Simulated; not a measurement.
## CH4BF: molecular dynamics (part 1 of 4)

CH4BF, computed with RKS B3LYP-D4/def2-mTZVP.

It belongs to a series of runs on one base structure; here: dynamics from the last frame of an earlier run. Figures and captions count atoms from 1; the log counts them from 0 in places.

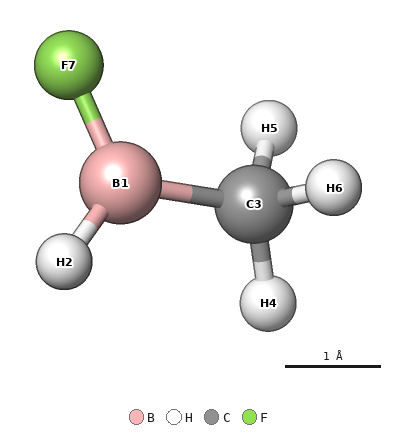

**Figure 1.** The structure as given in the input (ball-and-stick view, seen at a tilt; atoms are numbered from 1 in the order of the input). Bond lengths as drawn: B–C 1.58 Å, B–F 1.35 Å, B–H 1.20 Å and C–H 1.10 to 1.17 Å.

Input file
```yaml
crystal:
  periodic: [false, false, false]
  atoms:
    - { symbol: B, position_ang: [-0.184165, -0.411676, -0.022333] }
    - { symbol: H, position_ang: [-0.318002, -1.20502, 0.86808] }
    - { symbol: C, position_ang: [1.19883, -0.016395, -0.676765] }
    - { symbol: H, position_ang: [1.928218, -0.853536, -0.690322] }
    - { symbol: H, position_ang: [1.013853, 0.455247, -1.730383] }
    - { symbol: H, position_ang: [1.714177, 0.779734, -0.126531] }
    - { symbol: F, position_ang: [-1.293368, 0.244058, -0.439628] }
basis:
  gaussian: { orbitals: def2-mTZVP }
hamiltonian:
  xc: b3lyp
  dispersion: d4
md:
  timestep: 0.25
  n_steps: 166
  ensemble: nve
  temperature: 700.0
  initial_velocities: maxwell_boltzmann
  seed: 518019
```

Machine: 1 thread of Arm Neoverse V1, 24 GiB of memory available, shared host.

Command:
```bash
dft run input.yaml --threads 1 --pin off --max-ram 2048MiB --backend cpu --events-out ev --progress --plain --runs-dir out
```

What the program printed
```
Engine: dft, aarch64-unknown-linux-gnu
Functional definition: B3LYP
  parameter a0 = 0.2
  parameter ax = 0.72
  parameter ac = 0.81
  exchange = (1 - a0 - ax)*slater_x + ax*b88_x + a0*exact_x
  correlation = (1 - ac)*vwn_rpa_c + ac*lyp_c
697 factors; integrals over basis functions are off by at most 6.0e-4 eV
mean field evaluation 1: about -4492.6792 eV, gradient 5.5e1 eV
mean field evaluation 2: about -4489.7875 eV, gradient 6.4e1 eV
mean field evaluation 4: about -4498.7192 eV, gradient 4.1e0 eV
mean field evaluation 8: about -4498.7463 eV, gradient 6.7e-2 eV
mean field -4498.74635523 eV, -165.3258791948 hartree, gradient 5.4e-6 eV, S^2 0.000000; 0 other end points of the search recorded, 0 dependent functions left out
the calculation of the forces begins
reference -4498.74658585 eV, -165.3258876700 hartree; 12, 12 occupied and 57, 57 virtual orbitals, 697 factors
md step     0: t =     0.00 fs  T =   700.0 K  F+E_penalty+E_count = -4498.85632568 eV  E_kin = 0.452410 eV  conserved = -4498.40391568 eV  (24 SCF iters)
these checks for a lower state are left out or cut short: starts, cluster_reference, orbital_swaps, neighbouring_geometries, increment
697 factors; integrals over basis functions are off by at most 5.9e-4 eV
mean field evaluation 16: about -4498.7535 eV, gradient 6.9e-1 eV
mean field -4498.75321481 eV, -165.3261312796 hartree, gradient 1.1e-5 eV, S^2 0.000000; 0 other end points of the search recorded, 0 dependent functions left out
the calculation of the forces begins
reference -4498.75344510 eV, -165.3261397427 hartree; 12, 12 occupied and 57, 57 virtual orbitals, 697 factors
md step     1: t =     0.25 fs  T =   710.6 K  F+E_penalty+E_count = -4498.86322272 eV  E_kin = 0.459260 eV  conserved = -4498.40396242 eV  (27 SCF iters)
[... from here on the SCF iterations and repeated set-up lines of each step are left out, up to the last step ...]
md step     2: t =     0.50 fs  T =   713.8 K  F+E_penalty+E_count = -4498.86532798 eV  E_kin = 0.461337 eV  conserved = -4498.40399142 eV  (28 SCF iters)
md step     3: t =     0.75 fs  T =   709.0 K  F+E_penalty+E_count = -4498.86225092 eV  E_kin = 0.458251 eV  conserved = -4498.40399969 eV  (27 SCF iters)
md step     4: t =     1.00 fs  T =   696.2 K  F+E_penalty+E_count = -4498.85393156 eV  E_kin = 0.449945 eV  conserved = -4498.40398637 eV  (28 SCF iters)
md step     5: t =     1.25 fs  T =   675.7 K  F+E_penalty+E_count = -4498.84065302 eV  E_kin = 0.436700 eV  conserved = -4498.40395298 eV  (27 SCF iters)
md step     6: t =     1.50 fs  T =   648.5 K  F+E_penalty+E_count = -4498.82301590 eV  E_kin = 0.419112 eV  conserved = -4498.40390369 eV  (27 SCF iters)
md step     7: t =     1.75 fs  T =   615.9 K  F+E_penalty+E_count = -4498.80187389 eV  E_kin = 0.398029 eV  conserved = -4498.40384452 eV  (26 SCF iters)
md step     8: t =     2.00 fs  T =   579.4 K  F+E_penalty+E_count = -4498.77823998 eV  E_kin = 0.374458 eV  conserved = -4498.40378247 eV  (25 SCF iters)
md step     9: t =     2.25 fs  T =   540.7 K  F+E_penalty+E_count = -4498.75317906 eV  E_kin = 0.349455 eV  conserved = -4498.40372390 eV  (25 SCF iters)
md step    10: t =     2.50 fs  T =   501.4 K  F+E_penalty+E_count = -4498.72770849 eV  E_kin = 0.324035 eV  conserved = -4498.40367321 eV  (26 SCF iters)
md step    11: t =     2.75 fs  T =   462.8 K  F+E_penalty+E_count = -4498.70272797 eV  E_kin = 0.299096 eV  conserved = -4498.40363196 eV  (26 SCF iters)
md step    12: t =     3.00 fs  T =   426.1 K  F+E_penalty+E_count = -4498.67899233 eV  E_kin = 0.275394 eV  conserved = -4498.40359860 eV  (26 SCF iters)
md step    13: t =     3.25 fs  T =   392.3 K  F+E_penalty+E_count = -4498.65712899 eV  E_kin = 0.253559 eV  conserved = -4498.40356954 eV  (26 SCF iters)
md step    14: t =     3.50 fs  T =   362.3 K  F+E_penalty+E_count = -4498.63768536 eV  E_kin = 0.234144 eV  conserved = -4498.40354095 eV  (26 SCF iters)
md step    15: t =     3.75 fs  T =   336.8 K  F+E_penalty+E_count = -4498.62117960 eV  E_kin = 0.217669 eV  conserved = -4498.40351091 eV  (26 SCF iters)
md step    16: t =     4.00 fs  T =   316.6 K  F+E_penalty+E_count = -4498.60812443 eV  E_kin = 0.204644 eV  conserved = -4498.40348081 eV  (25 SCF iters)
md step    17: t =     4.25 fs  T =   302.6 K  F+E_penalty+E_count = -4498.59900237 eV  E_kin = 0.195547 eV  conserved = -4498.40345570 eV  (26 SCF iters)
md step    18: t =     4.50 fs  T =   295.1 K  F+E_penalty+E_count = -4498.59418915 eV  E_kin = 0.190746 eV  conserved = -4498.40344286 eV  (24 SCF iters)
md step    19: t =     4.75 fs  T =   294.6 K  F+E_penalty+E_count = -4498.59384544 eV  E_kin = 0.190396 eV  conserved = -4498.40344952 eV  (26 SCF iters)
md step    20: t =     5.00 fs  T =   300.7 K  F+E_penalty+E_count = -4498.59781303 eV  E_kin = 0.194333 eV  conserved = -4498.40347963 eV  (26 SCF iters)
md step    21: t =     5.25 fs  T =   312.6 K  F+E_penalty+E_count = -4498.60555801 eV  E_kin = 0.202026 eV  conserved = -4498.40353243 eV  (26 SCF iters)
md step    22: t =     5.50 fs  T =   328.9 K  F+E_penalty+E_count = -4498.61618772 eV  E_kin = 0.212586 eV  conserved = -4498.40360179 eV  (26 SCF iters)
md step    23: t =     5.75 fs  T =   347.9 K  F+E_penalty+E_count = -4498.62854768 eV  E_kin = 0.224870 eV  conserved = -4498.40367752 eV  (26 SCF iters)
md step    24: t =     6.00 fs  T =   367.7 K  F+E_penalty+E_count = -4498.64137810 eV  E_kin = 0.237630 eV  conserved = -4498.40374807 eV  (26 SCF iters)
md step    25: t =     6.25 fs  T =   386.3 K  F+E_penalty+E_count = -4498.65349272 eV  E_kin = 0.249690 eV  conserved = -4498.40380314 eV  (27 SCF iters)
md step    26: t =     6.50 fs  T =   402.5 K  F+E_penalty+E_count = -4498.66393973 eV  E_kin = 0.260104 eV  conserved = -4498.40383567 eV  (27 SCF iters)
md step    27: t =     6.75 fs  T =   415.1 K  F+E_penalty+E_count = -4498.67211402 eV  E_kin = 0.268271 eV  conserved = -4498.40384278 eV  (27 SCF iters)
md step    28: t =     7.00 fs  T =   423.9 K  F+E_penalty+E_count = -4498.67780544 eV  E_kin = 0.273980 eV  conserved = -4498.40382568 eV  (27 SCF iters)
md step    29: t =     7.25 fs  T =   429.2 K  F+E_penalty+E_count = -4498.68118476 eV  E_kin = 0.277396 eV  conserved = -4498.40378878 eV  (26 SCF iters)
md step    30: t =     7.50 fs  T =   431.7 K  F+E_penalty+E_count = -4498.68274007 eV  E_kin = 0.279002 eV  conserved = -4498.40373832 eV  (26 SCF iters)
md step    31: t =     7.75 fs  T =   432.5 K  F+E_penalty+E_count = -4498.68318275 eV  E_kin = 0.279502 eV  conserved = -4498.40368123 eV  (26 SCF iters)
md step    32: t =     8.00 fs  T =   432.8 K  F+E_penalty+E_count = -4498.68334108 eV  E_kin = 0.279717 eV  conserved = -4498.40362414 eV  (26 SCF iters)
md step    33: t =     8.25 fs  T =   434.0 K  F+E_penalty+E_count = -4498.68405673 eV  E_kin = 0.280484 eV  conserved = -4498.40357274 eV  (26 SCF iters)
md step    34: t =     8.50 fs  T =   437.2 K  F+E_penalty+E_count = -4498.68609436 eV  E_kin = 0.282563 eV  conserved = -4498.40353162 eV  (22 SCF iters)
md step    35: t =     8.75 fs  T =   443.4 K  F+E_penalty+E_count = -4498.69006933 eV  E_kin = 0.286566 eV  conserved = -4498.40350378 eV  (22 SCF iters)
md step    36: t =     9.00 fs  T =   453.2 K  F+E_penalty+E_count = -4498.69639661 eV  E_kin = 0.292906 eV  conserved = -4498.40349106 eV  (21 SCF iters)
md step    37: t =     9.25 fs  T =   466.9 K  F+E_penalty+E_count = -4498.70525951 eV  E_kin = 0.301765 eV  conserved = -4498.40349421 eV  (24 SCF iters)
md step    38: t =     9.50 fs  T =   484.4 K  F+E_penalty+E_count = -4498.71659703 eV  E_kin = 0.313084 eV  conserved = -4498.40351285 eV  (22 SCF iters)
md step    39: t =     9.75 fs  T =   505.3 K  F+E_penalty+E_count = -4498.73010826 eV  E_kin = 0.326563 eV  conserved = -4498.40354571 eV  (27 SCF iters)
md step    40: t =    10.00 fs  T =   528.7 K  F+E_penalty+E_count = -4498.74527156 eV  E_kin = 0.341681 eV  conserved = -4498.40359069 eV  (27 SCF iters)
md step    41: t =    10.25 fs  T =   553.5 K  F+E_penalty+E_count = -4498.76137705 eV  E_kin = 0.357732 eV  conserved = -4498.40364506 eV  (27 SCF iters)
md step    42: t =    10.50 fs  T =   578.5 K  F+E_penalty+E_count = -4498.77757034 eV  E_kin = 0.373865 eV  conserved = -4498.40370536 eV  (27 SCF iters)
md step    43: t =    10.75 fs  T =   602.1 K  F+E_penalty+E_count = -4498.79290665 eV  E_kin = 0.389139 eV  conserved = -4498.40376780 eV  (27 SCF iters)
md step    44: t =    11.00 fs  T =   622.9 K  F+E_penalty+E_count = -4498.80641174 eV  E_kin = 0.402583 eV  conserved = -4498.40382826 eV  (27 SCF iters)
md step    45: t =    11.25 fs  T =   639.4 K  F+E_penalty+E_count = -4498.81714729 eV  E_kin = 0.413265 eV  conserved = -4498.40388265 eV  (27 SCF iters)
md step    46: t =    11.50 fs  T =   650.4 K  F+E_penalty+E_count = -4498.82427606 eV  E_kin = 0.420349 eV  conserved = -4498.40392724 eV  (27 SCF iters)
md step    47: t =    11.75 fs  T =   654.7 K  F+E_penalty+E_count = -4498.82712162 eV  E_kin = 0.423163 eV  conserved = -4498.40395899 eV  (27 SCF iters)
md step    48: t =    12.00 fs  T =   651.8 K  F+E_penalty+E_count = -4498.82521681 eV  E_kin = 0.421241 eV  conserved = -4498.40397588 eV  (27 SCF iters)
md step    49: t =    12.25 fs  T =   641.1 K  F+E_penalty+E_count = -4498.81833611 eV  E_kin = 0.414359 eV  conserved = -4498.40397722 eV  (27 SCF iters)
md step    50: t =    12.50 fs  T =   622.8 K  F+E_penalty+E_count = -4498.80650795 eV  E_kin = 0.402544 eV  conserved = -4498.40396362 eV  (28 SCF iters)
md step    51: t =    12.75 fs  T =   597.4 K  F+E_penalty+E_count = -4498.79000715 eV  E_kin = 0.386071 eV  conserved = -4498.40393664 eV  (28 SCF iters)
md step    52: t =    13.00 fs  T =   565.4 K  F+E_penalty+E_count = -4498.76933110 eV  E_kin = 0.365433 eV  conserved = -4498.40389846 eV  (28 SCF iters)
md step    53: t =    13.25 fs  T =   528.1 K  F+E_penalty+E_count = -4498.74516700 eV  E_kin = 0.341316 eV  conserved = -4498.40385106 eV  (27 SCF iters)
md step    54: t =    13.50 fs  T =   486.7 K  F+E_penalty+E_count = -4498.71835997 eV  E_kin = 0.314564 eV  conserved = -4498.40379585 eV  (27 SCF iters)
md step    55: t =    13.75 fs  T =   442.8 K  F+E_penalty+E_count = -4498.68988948 eV  E_kin = 0.286156 eV  conserved = -4498.40373317 eV  (24 SCF iters)
md step    56: t =    14.00 fs  T =   397.9 K  F+E_penalty+E_count = -4498.66085779 eV  E_kin = 0.257195 eV  conserved = -4498.40366293 eV  (27 SCF iters)
md step    57: t =    14.25 fs  T =   354.2 K  F+E_penalty+E_count = -4498.63248367 eV  E_kin = 0.228898 eV  conserved = -4498.40358547 eV  (27 SCF iters)
md step    58: t =    14.50 fs  T =   313.5 K  F+E_penalty+E_count = -4498.60608690 eV  E_kin = 0.202584 eV  conserved = -4498.40350310 eV  (27 SCF iters)
md step    59: t =    14.75 fs  T =   277.9 K  F+E_penalty+E_count = -4498.58304280 eV  E_kin = 0.179622 eV  conserved = -4498.40342126 eV  (27 SCF iters)
md step    60: t =    15.00 fs  T =   249.6 K  F+E_penalty+E_count = -4498.56468985 eV  E_kin = 0.161341 eV  conserved = -4498.40334895 eV  (22 SCF iters)
md step    61: t =    15.25 fs  T =   230.4 K  F+E_penalty+E_count = -4498.55218647 eV  E_kin = 0.148889 eV  conserved = -4498.40329758 eV  (22 SCF iters)
md step    62: t =    15.50 fs  T =   221.3 K  F+E_penalty+E_count = -4498.54633466 eV  E_kin = 0.143056 eV  conserved = -4498.40327848 eV  (22 SCF iters)
md step    63: t =    15.75 fs  T =   223.0 K  F+E_penalty+E_count = -4498.54740919 eV  E_kin = 0.144110 eV  conserved = -4498.40329946 eV  (22 SCF iters)
md step    64: t =    16.00 fs  T =   234.7 K  F+E_penalty+E_count = -4498.55504271 eV  E_kin = 0.151681 eV  conserved = -4498.40336185 eV  (22 SCF iters)
md step    65: t =    16.25 fs  T =   254.9 K  F+E_penalty+E_count = -4498.56821021 eV  E_kin = 0.164751 eV  conserved = -4498.40345916 eV  (22 SCF iters)
md step    66: t =    16.50 fs  T =   281.2 K  F+E_penalty+E_count = -4498.58533206 eV  E_kin = 0.181754 eV  conserved = -4498.40357804 eV  (27 SCF iters)
md step    67: t =    16.75 fs  T =   310.7 K  F+E_penalty+E_count = -4498.60448097 eV  E_kin = 0.200780 eV  conserved = -4498.40370122 eV  (27 SCF iters)
md step    68: t =    17.00 fs  T =   340.1 K  F+E_penalty+E_count = -4498.62364896 eV  E_kin = 0.219838 eV  conserved = -4498.40381136 eV  (27 SCF iters)
md step    69: t =    17.25 fs  T =   366.9 K  F+E_penalty+E_count = -4498.64101665 eV  E_kin = 0.237122 eV  conserved = -4498.40389455 eV  (27 SCF iters)
md step    70: t =    17.50 fs  T =   388.7 K  F+E_penalty+E_count = -4498.65517202 eV  E_kin = 0.251230 eV  conserved = -4498.40394246 eV  (27 SCF iters)
md step    71: t =    17.75 fs  T =   404.3 K  F+E_penalty+E_count = -4498.66524516 eV  E_kin = 0.261292 eV  conserved = -4498.40395287 eV  (27 SCF iters)
md step    72: t =    18.00 fs  T =   413.2 K  F+E_penalty+E_count = -4498.67094984 eV  E_kin = 0.267021 eV  conserved = -4498.40392890 eV  (28 SCF iters)
md step    73: t =    18.25 fs  T =   415.7 K  F+E_penalty+E_count = -4498.67254276 eV  E_kin = 0.268665 eV  conserved = -4498.40387734 eV  (27 SCF iters)
md step    74: t =    18.50 fs  T =   413.0 K  F+E_penalty+E_count = -4498.67072419 eV  E_kin = 0.266917 eV  conserved = -4498.40380686 eV  (25 SCF iters)
md step    75: t =    18.75 fs  T =   406.6 K  F+E_penalty+E_count = -4498.66650678 eV  E_kin = 0.262780 eV  conserved = -4498.40372649 eV  (27 SCF iters)
md step    76: t =    19.00 fs  T =   398.3 K  F+E_penalty+E_count = -4498.66107620 eV  E_kin = 0.257432 eV  conserved = -4498.40364465 eV  (27 SCF iters)
md step    77: t =    19.25 fs  T =   390.1 K  F+E_penalty+E_count = -4498.65566059 eV  E_kin = 0.252092 eV  conserved = -4498.40356821 eV  (22 SCF iters)
md step    78: t =    19.50 fs  T =   383.6 K  F+E_penalty+E_count = -4498.65141991 eV  E_kin = 0.247917 eV  conserved = -4498.40350258 eV  (22 SCF iters)
md step    79: t =    19.75 fs  T =   380.5 K  F+E_penalty+E_count = -4498.64935912 eV  E_kin = 0.245908 eV  conserved = -4498.40345146 eV  (22 SCF iters)
md step    80: t =    20.00 fs  T =   381.9 K  F+E_penalty+E_count = -4498.65026607 eV  E_kin = 0.246849 eV  conserved = -4498.40341716 eV  (22 SCF iters)
md step    81: t =    20.25 fs  T =   388.8 K  F+E_penalty+E_count = -4498.65467202 eV  E_kin = 0.251271 eV  conserved = -4498.40340073 eV  (22 SCF iters)
md step    82: t =    20.50 fs  T =   401.4 K  F+E_penalty+E_count = -4498.66283208 eV  E_kin = 0.259430 eV  conserved = -4498.40340225 eV  (22 SCF iters)
md step    83: t =    20.75 fs  T =   419.8 K  F+E_penalty+E_count = -4498.67472212 eV  E_kin = 0.271301 eV  conserved = -4498.40342087 eV  (22 SCF iters)
md step    84: t =    21.00 fs  T =   443.4 K  F+E_penalty+E_count = -4498.69005007 eV  E_kin = 0.286595 eV  conserved = -4498.40345512 eV  (22 SCF iters)
md step    85: t =    21.25 fs  T =   471.6 K  F+E_penalty+E_count = -4498.70827893 eV  E_kin = 0.304776 eV  conserved = -4498.40350286 eV  (22 SCF iters)
md step    86: t =    21.50 fs  T =   503.0 K  F+E_penalty+E_count = -4498.72866025 eV  E_kin = 0.325099 eV  conserved = -4498.40356140 eV  (22 SCF iters)
md step    87: t =    21.75 fs  T =   536.4 K  F+E_penalty+E_count = -4498.75027647 eV  E_kin = 0.346649 eV  conserved = -4498.40362769 eV  (22 SCF iters)
md step    88: t =    22.00 fs  T =   570.0 K  F+E_penalty+E_count = -4498.77209072 eV  E_kin = 0.368392 eV  conserved = -4498.40369824 eV  (27 SCF iters)
md step    89: t =    22.25 fs  T =   602.2 K  F+E_penalty+E_count = -4498.79300245 eV  E_kin = 0.389233 eV  conserved = -4498.40376946 eV  (27 SCF iters)
md step    90: t =    22.50 fs  T =   631.4 K  F+E_penalty+E_count = -4498.81190616 eV  E_kin = 0.408068 eV  conserved = -4498.40383766 eV  (27 SCF iters)
md step    91: t =    22.75 fs  T =   655.8 K  F+E_penalty+E_count = -4498.82775064 eV  E_kin = 0.423851 eV  conserved = -4498.40389941 eV  (27 SCF iters)
md step    92: t =    23.00 fs  T =   674.1 K  F+E_penalty+E_count = -4498.83959488 eV  E_kin = 0.435643 eV  conserved = -4498.40395169 eV  (27 SCF iters)
md step    93: t =    23.25 fs  T =   684.9 K  F+E_penalty+E_count = -4498.84665727 eV  E_kin = 0.442665 eV  conserved = -4498.40399209 eV  (27 SCF iters)
md step    94: t =    23.50 fs  T =   687.5 K  F+E_penalty+E_count = -4498.84835538 eV  E_kin = 0.444336 eV  conserved = -4498.40401889 eV  (27 SCF iters)
md step    95: t =    23.75 fs  T =   681.3 K  F+E_penalty+E_count = -4498.84433521 eV  E_kin = 0.440304 eV  conserved = -4498.40403090 eV  (25 SCF iters)
md step    96: t =    24.00 fs  T =   666.0 K  F+E_penalty+E_count = -4498.83449142 eV  E_kin = 0.430464 eV  conserved = -4498.40402729 eV  (27 SCF iters)
md step    97: t =    24.25 fs  T =   642.1 K  F+E_penalty+E_count = -4498.81898179 eV  E_kin = 0.414975 eV  conserved = -4498.40400717 eV  (27 SCF iters)
md step    98: t =    24.50 fs  T =   610.0 K  F+E_penalty+E_count = -4498.79824107 eV  E_kin = 0.394272 eV  conserved = -4498.40396937 eV  (27 SCF iters)
md step    99: t =    24.75 fs  T =   571.1 K  F+E_penalty+E_count = -4498.77299724 eV  E_kin = 0.369085 eV  conserved = -4498.40391238 eV  (27 SCF iters)
```

Timing: the B3LYP-D4/def2-mTZVP dynamics run behind this (7 atoms in its input) took 4.8 min of wall time on one thread of Arm Neoverse V1. The machine was shared, and the program was a development build.
